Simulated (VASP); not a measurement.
## Run report: Si, single-point calculation

System: Si (2 atoms in the cell).
Method: DFT, plane waves, PAW, settings varied from a r2SCAN run (VASP 6.6.1).

The structure was built on a prototype by a generator. The geometry comes from this level: r2SCAN (a point of a series of strains).

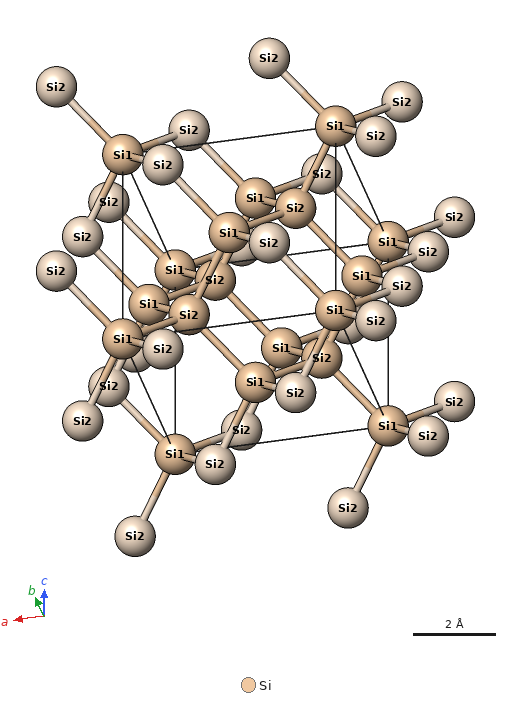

Figure 1. The input geometry (ball-and-stick view of the cell 4 times as large as that of the calculation, set on its symmetry axes, seen at an oblique angle; neighbours outside the cell are drawn fainter; atoms are numbered from 1 in the order of the input).

**Key numbers**

```csv
quantity,value
outcome,converged
space group (tolerance 0.01 Å),Fd-3m (227)
electrons treated,8
free energy,−11.1878 eV
Fermi energy,6.106 eV
pressure,2.57 GPa
largest force (length of the vector),under 0.001 eV/Å
hardware,"1 CPU thread, shared host"
wall time,19 s
peak memory,0.17 GiB
```

**Notes**

Settings chosen away from the usual ones: GGA = AM; METAGGA = null; ISPIN = 2; MAGMOM = 0.5 0.5; NELM = 88.

**INCAR**
```
ENCUT = 520.000000
SIGMA = 0.010000
EDIFF = 1.00e-07
ALGO = Normal
PREC = Accurate
IBRION = -1
ISIF = 2
ISMEAR = 0
NBANDS = 11
NSW = 0
LASPH = .TRUE.
LCHARG = .FALSE.
LWAVE = .FALSE.
LREAL = .FALSE.
GGA = AM
ISPIN = 2
MAGMOM = 0.5 0.5
NELM = 88
```

**KPOINTS**
```
KPOINTS created by Atomic Simulation Environment
0
Gamma
8 8 8
0 0 0
```

**POSCAR**
```
Si
 1.0000000000000000
     0.0000000000000000    2.6948977067000000    2.6948977067000000
     2.6948977067000000    0.0000000000000000    2.6948977067000000
     2.6948977067000000    2.6948977067000000    0.0000000000000000
 Si
   2
Cartesian
  0.0000000000000000  0.0000000000000000  0.0000000000000000
  1.3474488533499998  1.3474488533499998  1.3474488533499998
```

Run as:
```bash
mpirun -np 1 vasp_std
```

**OSZICAR**
```
N       E                     dE             d eps       ncg     rms          rms(c)
DAV:   1     0.470582583055E+01    0.47058E+01   -0.30716E+03  1276   0.529E+02
DAV:   2    -0.108187023330E+02   -0.15525E+02   -0.14809E+02  1739   0.822E+01
DAV:   3    -0.112744700247E+02   -0.45577E+00   -0.45415E+00  1619   0.114E+01
DAV:   4    -0.112776510277E+02   -0.31810E-02   -0.31805E-02  1557   0.120E+00
DAV:   5    -0.112776806378E+02   -0.29610E-04   -0.29610E-04  1584   0.107E-01    0.567E+00
DAV:   6    -0.112435357367E+02    0.34145E-01   -0.87263E-02  1435   0.131E+00    0.328E+00
DAV:   7    -0.111574173218E+02    0.86118E-01   -0.98672E-02  1449   0.148E+00    0.125E+00
DAV:   8    -0.111866532028E+02   -0.29236E-01   -0.93568E-03  1446   0.577E-01    0.294E-01
DAV:   9    -0.111872125446E+02   -0.55934E-03   -0.49623E-04  1481   0.126E-01    0.113E-01
DAV:  10    -0.111877666047E+02   -0.55406E-03   -0.77265E-04  1416   0.137E-01    0.385E-02
DAV:  11    -0.111878246796E+02   -0.58075E-04   -0.84309E-05  1505   0.511E-02    0.306E-02
DAV:  12    -0.111878402254E+02   -0.15546E-04   -0.10746E-05  1504   0.190E-02    0.118E-02
DAV:  13    -0.111878455081E+02   -0.52827E-05   -0.84050E-06  1453   0.157E-02    0.334E-03
DAV:  14    -0.111878457949E+02   -0.28682E-06   -0.53561E-07  1484   0.387E-03    0.224E-03
DAV:  15    -0.111878458105E+02   -0.15563E-07   -0.13110E-08   905   0.789E-04
   1 F= -.11187846E+02 E0= -.11187846E+02  d E =-.160688E-11  mag=     0.0000
```

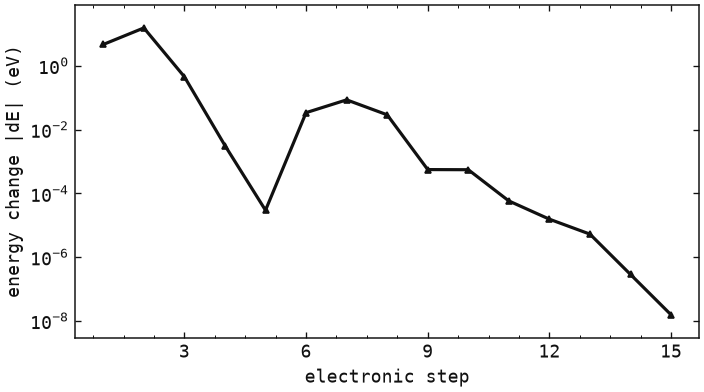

Figure 2. Convergence of the self-consistent field: energy change |dE| against the electronic step. It takes 15 electronic steps. The density is held fixed in the first few steps, and dE rises again when its update begins.

**Parts of OUTCAR**
```
k-points           NKPTS =     29   k-points in BZ     NKDIM =     29   number of bands    NBANDS=     11

   NELECT =       8.0000    total number of electrons

   dimension x,y,z NGX =    28 NGY =   28 NGZ =   28
   dimension x,y,z NGXF=    56 NGYF=   56 NGZF=   56

  energy-cutoff  :      520.00
  volume of cell :       39.14
      direct lattice vectors                 reciprocal lattice vectors
     0.000000000  2.694897707  2.694897707    -0.185535799  0.185535799  0.185535799
     2.694897707  0.000000000  2.694897707     0.185535799 -0.185535799  0.185535799
     2.694897707  2.694897707  0.000000000     0.185535799  0.185535799 -0.185535799

 k-points in reciprocal lattice and weights: KPOINTS created by Atomic Simulation Env
   0.00000000  0.00000000  0.00000000       0.002
   0.12500000  0.00000000  0.00000000       0.016
   0.25000000  0.00000000  0.00000000       0.016
   0.37500000  0.00000000  0.00000000       0.016
   0.50000000  0.00000000  0.00000000       0.008
   0.12500000  0.12500000  0.00000000       0.012
   0.25000000  0.12500000  0.00000000       0.047
   0.37500000  0.12500000  0.00000000       0.047
   0.50000000  0.12500000  0.00000000       0.047
  -0.37500000  0.12500000  0.00000000       0.047
  -0.25000000  0.12500000  0.00000000       0.047
  -0.12500000  0.12500000  0.00000000       0.023
   0.25000000  0.25000000  0.00000000       0.012
   0.37500000  0.25000000  0.00000000       0.047
   0.50000000  0.25000000  0.00000000       0.047
  -0.37500000  0.25000000  0.00000000       0.047
  -0.25000000  0.25000000  0.00000000       0.023
   0.37500000  0.37500000  0.00000000       0.012
   0.50000000  0.37500000  0.00000000       0.047
  -0.37500000  0.37500000  0.00000000       0.023
   0.50000000  0.50000000  0.00000000       0.006
   0.37500000  0.25000000  0.12500000       0.047
   0.50000000  0.25000000  0.12500000       0.094
  -0.37500000  0.25000000  0.12500000       0.047
   0.50000000  0.37500000  0.12500000       0.047
  -0.37500000  0.37500000  0.12500000       0.094
  -0.25000000  0.37500000  0.12500000       0.047
  -0.37500000  0.50000000  0.12500000       0.023
  -0.25000000  0.50000000  0.25000000       0.012

 E-fermi :   6.1063

 k-point     1 :       0.0000    0.0000    0.0000
  band No.  band energies     occupation
      1      -6.0664      1.00000
      2       6.0653      1.00000
      3       6.0653      1.00000
      4       6.0653      1.00000
      5       8.5687      0.00000
      6       8.5687      0.00000
      7       8.5687      0.00000
      8       9.7054      0.00000
      9      13.7294      0.00000
     10      13.7294      0.00000
     11      14.0351      0.00000

 k-point     2 :       0.1250    0.0000    0.0000
  band No.  band energies     occupation
      1      -5.8577      1.00000
      2       4.4475      1.00000
      3       5.7634      1.00000
      4       5.7634      1.00000
      5       8.5823      0.00000
      6       9.0084      0.00000
      7       9.0084      0.00000
      8      10.9827      0.00000
      9      13.2309      0.00000
     10      13.2309      0.00000
     11      14.8322      0.00000

 k-point     3 :       0.2500    0.0000    0.0000
  band No.  band energies     occupation
      1      -5.2481      1.00000
      2       2.0779      1.00000
      3       5.2798      1.00000
      4       5.2798      1.00000
      5       8.1344      0.00000
      6       9.5235      0.00000
      7       9.5235      0.00000
      8      13.1459      0.00000
      9      13.1959      0.00000
     10      13.1959      0.00000
     11      15.0413      0.00000

 k-point     4 :       0.3750    0.0000    0.0000
  band No.  band energies     occupation
      1      -4.3287      1.00000
      2       0.0129      1.00000
      3       4.9475      1.00000
      4       4.9475      1.00000
      5       7.7776      0.00000
      6       9.4387      0.00000
      7       9.4387      0.00000
      8      13.8883      0.00000
      9      14.6295      0.00000
     10      14.6295      0.00000
     11      15.9232      0.00000

 k-point     5 :       0.5000    0.0000    0.0000
  band No.  band energies     occupation
      1      -3.6631      1.00000
      2      -1.0440      1.00000
      3       4.8345      1.00000
      4       4.8345      1.00000
      5       7.6516      0.00000
      6       9.3159      0.00000
      7       9.3159      0.00000
      8      13.7082      0.00000
      9      16.6212      0.00000
     10      16.6212      0.00000
     11      17.4751      0.00000

 k-point     6 :       0.1250    0.1250    0.0000
  band No.  band energies     occupation
      1      -5.7874      1.00000
      2       4.7571      1.00000
      3       5.2211      1.00000
      4       5.2211      1.00000
      5       8.0042      0.00000
      6       9.7527      0.00000
      7       9.7527      0.00000
      8      10.6405      0.00000
      9      12.5454      0.00000
     10      14.0368      0.00000
     11      15.1408      0.00000

 k-point     7 :       0.2500    0.1250    0.0000
  band No.  band energies     occupation
      1      -5.3080      1.00000
      2       2.8139      1.00000
      3       4.6956      1.00000
      4       4.7914      1.00000
      5       8.1545      0.00000
      6       9.8239      0.00000
      7      10.5263      0.00000
      8      10.7510      0.00000
      9      13.7181      0.00000
     10      14.2070      0.00000
     11      16.1062      0.00000

 k-point     8 :       0.3750    0.1250    0.0000
  band No.  band energies     occupation
      1      -4.4718      1.00000
      2       0.7032      1.00000
      3       4.1877      1.00000
      4       4.4244      1.00000
      5       8.2726      0.00000
      6       9.7137      0.00000
      7      10.4906      0.00000
      8      11.4954      0.00000
      9      15.3786      0.00000
     10      15.3975      0.00000
     11      16.1786      0.00000

 k-point     9 :       0.5000    0.1250    0.0000
  band No.  band energies     occupation
      1      -3.5782      1.00000
      2      -0.8056      1.00000
      3       3.7296      1.00000
      4       4.4540      1.00000
      5       8.2346      0.00000
      6       9.5583      0.00000
      7      10.1011      0.00000
      8      13.4379      0.00000
      9      15.0292      0.00000
     10      16.5632      0.00000
     11      17.7089      0.00000

 k-point    10 :      -0.3750    0.1250    0.0000
  band No.  band energies     occupation
      1      -3.8336      1.00000
      2      -0.4214      1.00000
      3       3.5374      1.00000
      4       4.7623      1.00000
      5       8.4281      0.00000
      6       9.6501      0.00000
      7       9.8635      0.00000
      8      14.0050      0.00000
      9      14.1380      0.00000
     10      15.2915      0.00000
     11      17.3077      0.00000

 k-point    11 :      -0.2500    0.1250    0.0000
  band No.  band energies     occupation
      1      -4.7864      1.00000
      2       1.3794      1.00000
      3       3.6809      1.00000
      4       5.2705      1.00000
      5       8.8106      0.00000
      6       9.6888      0.00000
      7       9.8908      0.00000
      8      12.4033      0.00000
      9      12.4611      0.00000
     10      15.9187      0.00000
     11      16.2507      0.00000

 k-point    12 :      -0.1250    0.1250    0.0000
  band No.  band energies     occupation
      1      -5.5138      1.00000
      2       3.3666      1.00000
      3       4.3665      1.00000
      4       5.7675      1.00000
      5       9.1386      0.00000
      6       9.1421      0.00000
      7       9.4136      0.00000
      8      11.7076      0.00000
      9      12.3120      0.00000
     10      14.1292      0.00000
     11      15.8641      0.00000

 k-point    13 :       0.2500    0.2500    0.0000
  band No.  band energies     occupation
      1      -4.9604      1.00000
      2       2.5593      1.00000
      3       4.1075      1.00000
      4       4.1075      1.00000
      5       7.1003      0.00000
      6       9.1097      0.00000
      7      11.8519      0.00000
      8      11.8519      0.00000
      9      14.3457      0.00000
     10      14.9576      0.00000
     11      17.5730      0.00000

 k-point    14 :       0.3750    0.2500    0.0000
  band No.  band energies     occupation
      1      -4.2333      1.00000
      2       1.1008      1.00000
      3       3.3036      1.00000
      4       3.7830      1.00000
      5       7.3225      0.00000
      6       8.8708      0.00000
      7      12.1232      0.00000
      8      12.3481      0.00000
      9      16.0436      0.00000
     10      16.4718      0.00000
     11      17.7736      0.00000

 k-point    15 :       0.5000    0.2500    0.0000
  band No.  band energies     occupation
      1      -3.2784      1.00000
      2      -0.3881      1.00000
      3       2.4183      1.00000
      4       3.7887      1.00000
      5       7.4844      0.00000
      6      10.4646      0.00000
      7      11.8844      0.00000
      8      11.9660      0.00000
      9      16.3489      0.00000
     10      16.6306      0.00000
     11      18.2869      0.00000

 k-point    16 :      -0.3750    0.2500    0.0000
  band No.  band energies     occupation
      1      -3.0631      1.00000
      2      -0.6595      1.00000
      3       1.9435      1.00000
      4       4.1181      1.00000
      5       7.8221      0.00000
      6      11.5172      0.00000
      7      11.5578      0.00000
      8      13.0528      0.00000
      9      14.0224      0.00000
     10      14.1694      0.00000
     11      18.6617      0.00000

 k-point    17 :      -0.2500    0.2500    0.0000
  band No.  band energies     occupation
      1      -3.9718      1.00000
      2       0.5392      1.00000
      3       2.1796      1.00000
      4       4.6956      1.00000
      5       8.4599      0.00000
      6      10.8323      0.00000
      7      11.2164      0.00000
      8      12.2764      0.00000
      9      12.4324      0.00000
     10      15.7639      0.00000
     11      18.7298      0.00000

 k-point    18 :       0.3750    0.3750    0.0000
  band No.  band energies     occupation
      1      -3.6180      1.00000
      2       0.2908      1.00000
      3       3.3747      1.00000
      4       3.3747      1.00000
      5       6.5658      0.00000
      6       7.4790      0.00000
      7      14.1736      0.00000
      8      14.1736      0.00000
      9      16.4860      0.00000
     10      17.0543      0.00000
     11      19.1724      0.00000

 k-point    19 :       0.5000    0.3750    0.0000
  band No.  band energies     occupation
      1      -2.6974      1.00000
      2      -0.8164      1.00000
      3       2.5064      1.00000
      4       3.2976      1.00000
      5       6.8404      0.00000
      6       7.9411      0.00000
      7      14.3718      0.00000
      8      14.5134      0.00000
      9      16.9172      0.00000
     10      16.9401      0.00000
     11      18.4268      0.00000

 k-point    20 :      -0.3750    0.3750    0.0000
  band No.  band energies     occupation
      1      -2.2344      1.00000
      2      -1.2296      1.00000
      3       1.6032      1.00000
      4       3.5629      1.00000
      5       7.1568      0.00000
      6      10.1480      0.00000
      7      13.5649      0.00000
      8      14.1505      0.00000
      9      14.4193      0.00000
     10      14.5488      0.00000
     11      21.0080      0.00000

 k-point    21 :       0.5000    0.5000    0.0000
  band No.  band energies     occupation
      1      -1.8275      1.00000
      2      -1.8275      1.00000
      3       3.1239      1.00000
      4       3.1239      1.00000
      5       6.6479      0.00000
      6       6.6479      0.00000
      7      16.3096      0.00000
      8      16.3096      0.00000
      9      17.0860      0.00000
     10      17.0860      0.00000
     11      18.6105      0.00000

 k-point    22 :       0.3750    0.2500    0.1250
  band No.  band energies     occupation
      1      -4.7062      1.00000
      2       1.7537      1.00000
      3       3.2517      1.00000
      4       4.5911      1.00000
      5       8.4567      0.00000
      6       9.9848      0.00000
      7      10.1874      0.00000
      8      11.5880      0.00000
      9      13.8810      0.00000
     10      16.4573      0.00000
     11      17.2070      0.00000

 k-point    23 :       0.5000    0.2500    0.1250
  band No.  band energies     occupation
      1      -3.7930      1.00000
      2       0.1578      1.00000
      3       2.6420      1.00000
      4       4.0667      1.00000
      5       8.8912      0.00000
      6       9.5872      0.00000
      7      11.0651      0.00000
      8      12.0170      0.00000
      9      15.1291      0.00000
     10      15.8466      0.00000
     11      18.0890      0.00000

 k-point    24 :      -0.3750    0.2500    0.1250
  band No.  band energies     occupation
      1      -3.1139      1.00000
      2      -0.8245      1.00000
      3       2.5188      1.00000
      4       3.8266      1.00000
      5       9.1075      0.00000
      6       9.1283      0.00000
      7      11.9947      0.00000
      8      13.1847      0.00000
      9      13.4923      0.00000
     10      16.6555      0.00000
     11      17.8691      0.00000

 k-point    25 :       0.5000    0.3750    0.1250
  band No.  band energies     occupation
      1      -3.4118      1.00000
      2       0.0679      1.00000
      3       2.5847      1.00000
      4       3.2036      1.00000
      5       7.9379      0.00000
      6       8.6210      0.00000
      7      11.8435      0.00000
      8      14.1202      0.00000
      9      16.3255      0.00000
     10      16.3537      0.00000
     11      19.1231      0.00000

 k-point    26 :      -0.3750    0.3750    0.1250
  band No.  band energies     occupation
      1      -2.5073      1.00000
      2      -0.9258      1.00000
      3       1.8591      1.00000
      4       2.9955      1.00000
      5       8.3773      0.00000
      6      10.2947      0.00000
      7      11.3567      0.00000
      8      13.5389      0.00000
      9      14.5314      0.00000
     10      17.2361      0.00000
     11      18.4139      0.00000

 k-point    27 :      -0.2500    0.3750    0.1250
  band No.  band energies     occupation
      1      -2.8670      1.00000
      2      -0.5564      1.00000
      3       1.6853      1.00000
      4       3.3855      1.00000
      5       8.8701      0.00000
      6      10.5838      0.00000
      7      11.2710      0.00000
      8      13.1057      0.00000
      9      14.0079      0.00000
     10      15.3734      0.00000
     11      20.2241      0.00000

 k-point    28 :      -0.3750    0.5000    0.1250
  band No.  band energies     occupation
      1      -1.7424      1.00000
      2      -1.7424      1.00000
      3       2.5256      1.00000
      4       2.5256      1.00000
      5       7.9486      0.00000
      6       7.9486      0.00000
      7      13.9583      0.00000
      8      13.9583      0.00000
      9      16.7322      0.00000
     10      16.7322      0.00000
     11      19.0683      0.00000

 k-point    29 :      -0.2500    0.5000    0.2500
  band No.  band energies     occupation
      1      -1.6478      1.00000
      2      -1.6478      1.00000
      3       2.0663      1.00000
      4       2.0663      1.00000
      5      10.2694      0.00000
      6      10.2694      0.00000
      7      11.0885      0.00000
      8      11.0885      0.00000
      9      16.7411      0.00000
     10      16.7411      0.00000
     11      19.2439      0.00000

  Total        0.6286287      0.6286287      0.6286287      0.0000000      0.0000000      0.0000000
  in kB       25.7304837     25.7304837     25.7304837      0.0000000      0.0000000      0.0000000
  external PRESSURE =      25.7304837 kB  Pullay stress =       0.0000000 kB

 POSITION                                       TOTAL-FORCE (eV/Angst)
 -----------------------------------------------------------------------------------
      0.00000      0.00000      0.00000         0.000000      0.000000      0.000000
      1.34745      1.34745      1.34745        -0.000000     -0.000000     -0.000000
 -----------------------------------------------------------------------------------
    total drift:                                0.000000      0.000000     -0.000000

  FREE ENERGIE OF THE ION-ELECTRON SYSTEM (eV)
  ---------------------------------------------------
  free  energy   TOTEN  =       -11.1878458105 eV

  energy  without entropy=      -11.1878458105  energy(sigma->0) =      -11.18784581
```

Hardware used: one MPI rank of Intel Xeon Platinum 8488C. The machine was shared with other jobs.
